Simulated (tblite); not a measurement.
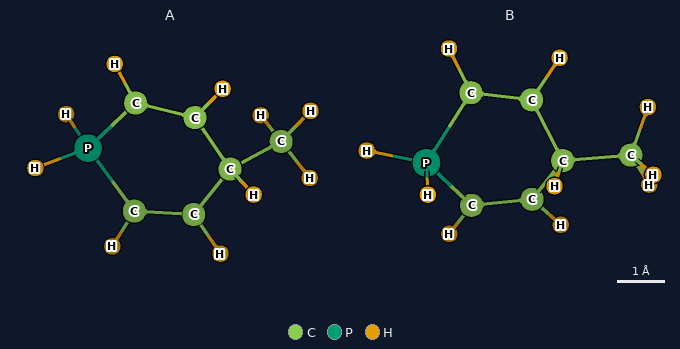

Two geometries of C6H10P (charge +1), drawn at one scale. One is the start of a relaxation, the other its converged end. The picture is a ball-and-stick view, seen at a tilt.

Computed with GFN2-xTB geometry optimisation, gas phase (tblite). 

Q: Which of the two is the end point?

A: Structure A is the relaxed one. The largest move after the best rigid fit is that of an H atom, 1.64 Å. Largest moves by element: H 1.64 Å, C 0.75 Å, P 0.56 Å. Some distances before and after: C–C 1.494 → 1.545 Å, C–P 1.821 → 1.773 Å, C–H 1.133 → 1.086 Å, H–P 1.406 → 1.381 Å. Among the angles between lasting bonds that change: H–P–H 113.7° → 104.0°, C–C–H 119.8° → 114.0°, P–C–C 115.1° → 120.5°. Groups turn about C–C by about 55°, C–C by about 55°, C–C by about 55°. The energy falls by 12.2 kcal/mol in 104 geometry steps.
